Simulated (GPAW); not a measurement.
# Mean inner potential of Sb from a slab

Sb (space group R3̄m, No. 166), a = 4.388 Å and c = 11.413 Å. An unrelaxed 11.4 Å thick slab with its faces normal to [001] was run with PBE in GPAW. The curves are averages over planes parallel to the faces: above, the electron density less that of free spherical atoms; below, what this does to the electrostatic potential. Grey lines mark the atomic planes; the vacuum lies on both sides.

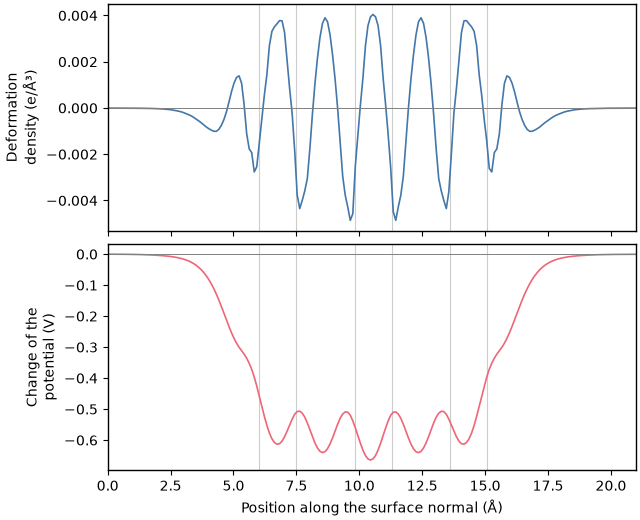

Averaged over the slab the potential changes by −0.54 V. Superposed free atoms alone have a mean inner potential of 16.58 V, so the slab comes to 16.04 V. Free atoms have wide outer clouds; in the solid these are drawn in, which lowers the mean potential.

Values given without a source come from calculations.

Wall times of the underlying runs (GPAW, PBE, Sb, cutoff 450 eV), all on 4 MPI ranks of Arm Neoverse V2, shared host:

| run | atoms | k-mesh | wall time |
| --- | --- | --- | --- |
| SCF and density | 2 | 5×5×5 | 4.8 s |
| slab of the crystal | – | 4×2×1 | 80 s |
